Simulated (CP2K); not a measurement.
# CH4N2S (thiourea) at GFN1-xTB

Aim: the vertical ionisation energy of CH4N2S (thiourea) at GFN1-xTB, from 2 runs. 

The results are computed with CP2K 2026.2.

3 further runs of the same task are left out: 3 that didn't finish.

## 1. Starting point

CH4N2S: 8 atoms, total charge 0, spin state singlet. SMILES: `NC(N)=S`. Geometry: relaxed at PBE0-D4/def2-TZVP. This is one conformer, not always the lowest.

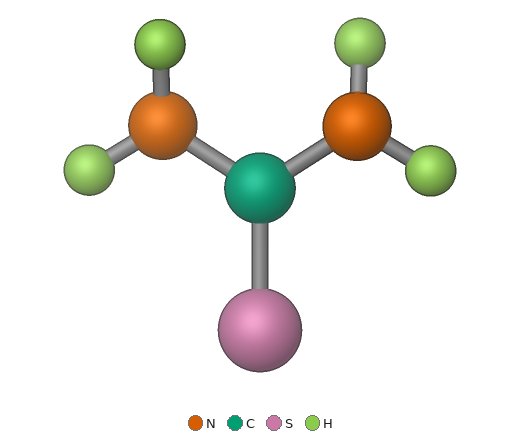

Viewed from a chosen angle; nitrogen orange, carbon teal, sulfur pink, hydrogen green.

## 2. A single-point energy at GFN1-xTB

mol.inp

```
&GLOBAL
  PROJECT_NAME mol
  RUN_TYPE ENERGY
  PRINT_LEVEL MEDIUM
&END GLOBAL

&FORCE_EVAL
  METHOD QUICKSTEP
  &DFT
    &QS
      METHOD XTB
      EPS_DEFAULT 1.0E-10
      &XTB
        GFN_TYPE 1
        CHECK_ATOMIC_CHARGES F
      &END XTB
    &END QS
    &POISSON
      PERIODIC NONE
      POISSON_SOLVER ANALYTIC
    &END POISSON
    &SCF
      SCF_GUESS ATOMIC
      EPS_SCF 1.0E-06
      MAX_SCF 80
      ADDED_MOS 2
      &DIAGONALIZATION
        ALGORITHM STANDARD
      &END DIAGONALIZATION
      &MIXING
        METHOD BROYDEN_MIXING
        ALPHA 0.4
        NBUFFER 8
      &END MIXING
    &END SCF
    &PRINT
      &MOMENTS
        PERIODIC F
        REFERENCE COM
        MAX_MOMENT 1
      &END MOMENTS
      &MO ON
        ENERGIES T
        OCCUPATION_NUMBERS T
        NDIGITS 6
        &EACH
          QS_SCF 0
        &END EACH
        ADD_LAST NUMERIC
      &END MO
      &HIRSHFELD OFF
      &END HIRSHFELD
    &END PRINT
  &END DFT
  &SUBSYS
    &CELL
      ABC 11.8 13.6 13
      PERIODIC NONE
    &END CELL
    &COORD
      N      0.139170     1.124690    -0.314810
      C     -0.211140    -0.183550    -0.349750
      N      0.125480    -0.894630     0.753200
      S     -0.991870    -0.862260    -1.643000
      H     -0.222080     1.691000    -1.061710
      H      0.309600     1.581210     0.566090
      H     -0.004930    -1.888350     0.685650
      H      0.855790    -0.568120     1.364330
    &END COORD
    &TOPOLOGY
      &CENTER_COORDINATES
      &END CENTER_COORDINATES
    &END TOPOLOGY
  &END SUBSYS
&END FORCE_EVAL
```

Started as:

```bash
$ OMP_NUM_THREADS=1 cp2k.psmp -i mol.inp -o mol.out
```

The program printed:

```text
CP2K| version string:                                       CP2K version 2026.2
[...]
 GLOBAL| Method name                                                        CP2K
[...]
 GLOBAL| Run type                                                         ENERGY
[...]
                             - Atoms:                                          8
[...]
                             - Spherical basis functions:                     29
[...]
 Number of electrons:                                                         24
[...]
     1 NoMix/Diag. 0.40E+00    0.0     1.32775875       -14.2150440908 -1.42E+01
[...]
    27 Broy./Diag. 0.40E+00    0.0     0.00000061       -14.3625836669 -1.01E-08
  *** SCF run converged in    27 steps ***
[...]
 TB_DIPOLE| Moment [Debye]          1.79657841       1.56182959       2.97590889
 TB_DIPOLE| Derivative [a.u.]       0.00000000       0.00000000       0.00000000
[...]
 ENERGY| Total FORCE_EVAL ( QS ) energy [hartree]            -14.362583666880273
[...]
```

Run time: 0.28 s. Hardware: 1 thread of Arm Neoverse V2, shared host.

## 3. The doublet cation, same level

job.inp

```
&GLOBAL
 PROJECT_NAME job
 RUN_TYPE ENERGY
 PRINT_LEVEL MEDIUM
&END GLOBAL

&FORCE_EVAL
 METHOD QUICKSTEP
 &DFT
  CHARGE 1
  MULTIPLICITY 2
  UKS T
  &QS
   METHOD XTB
   EPS_DEFAULT 1.0E-10
   &XTB
    GFN_TYPE 1
    CHECK_ATOMIC_CHARGES F
   &END XTB
  &END QS
  &POISSON
   PERIODIC NONE
   POISSON_SOLVER ANALYTIC
  &END POISSON
  &SCF
   SCF_GUESS ATOMIC
   EPS_SCF 1.0E-06
   MAX_SCF 40
   &OT
    MINIMIZER CG
    PRECONDITIONER FULL_SINGLE_INVERSE
   &END OT
   &OUTER_SCF
    EPS_SCF 1.0E-06
    MAX_SCF 10
   &END OUTER_SCF
  &END SCF
  &PRINT
   &MOMENTS
    PERIODIC F
    REFERENCE COM
    MAX_MOMENT 1
   &END MOMENTS
   &MO_CUBES
    NLUMO 3
    NHOMO -1
    WRITE_CUBE F
   &END MO_CUBES
   &HIRSHFELD OFF
   &END HIRSHFELD
  &END PRINT
 &END DFT
 &SUBSYS
  &CELL
   ABC 11.8 13.6 13
   PERIODIC NONE
  &END CELL
  &COORD
   N      0.139170     1.124690    -0.314810
   C     -0.211140    -0.183550    -0.349750
   N      0.125480    -0.894630     0.753200
   S     -0.991870    -0.862260    -1.643000
   H     -0.222080     1.691000    -1.061710
   H      0.309600     1.581210     0.566090
   H     -0.004930    -1.888350     0.685650
   H      0.855790    -0.568120     1.364330
  &END COORD
  &TOPOLOGY
   &CENTER_COORDINATES
   &END CENTER_COORDINATES
  &END TOPOLOGY
 &END SUBSYS
&END FORCE_EVAL
```

Started as:

```bash
$ OMP_NUM_THREADS=1 cp2k.psmp -i job.inp -o job.out
```

The program printed:

```text
CP2K| version string:                                       CP2K version 2026.2
[...]
 GLOBAL| Method name                                                        CP2K
[...]
 GLOBAL| Run type                                                         ENERGY
[...]
                             - Atoms:                                          8
[...]
                             - Spherical basis functions:                     29
[...]
 Number of electrons:                                                         12
[...]
     1 OT CG       0.80E-01    0.0     0.07591180       -13.7406215522 -1.37E+01
[...]
    24 OT CG       0.11E+00    0.0     0.00000084       -13.8540485400 -1.52E-10
  *** SCF run converged in    24 steps ***
[...]
 TB_DIPOLE| Moment [Debye]          1.81436572       1.57728307       3.00536776
 TB_DIPOLE| Derivative [a.u.]       0.00000000       0.00000000       0.00000000
[...]
 ENERGY| Total FORCE_EVAL ( QS ) energy [hartree]            -13.854048539986069
[...]
```

It took 0.6 s on 1 thread of Arm Neoverse V2, shared host.

## 4. Outcome

Level: GFN1-xTB.

```
                                                 quantity         value
                             singlet CH4N2S: total energy  -14.36258 Eh
singlet CH4N2S: dipole moment (from atomic charges alone)        3.81 D
                              singlet CH4N2S: HOMO energy      -9.47 eV
                              singlet CH4N2S: LUMO energy      -6.36 eV
                            singlet CH4N2S: HOMO–LUMO gap       3.11 eV
                        singlet CH4N2S: dispersion energy  -6.42 kJ/mol
                             doublet cation: total energy  -13.85405 Eh
       doublet cation: HOMO energy (highest over α and β)     -18.31 eV
                        doublet cation: dispersion energy  -6.42 kJ/mol
       vertical ionisation energy (to the doublet cation)     13.838 eV
```

**Reading.** The vertical ionisation energy comes to 13.84 eV (319 kcal/mol). No empirical shift is applied, and without it xTB methods put this difference several eV too high. The dipole (singlet CH4N2S) comes from point charges on the atoms alone, without atomic dipoles, so it is partial.
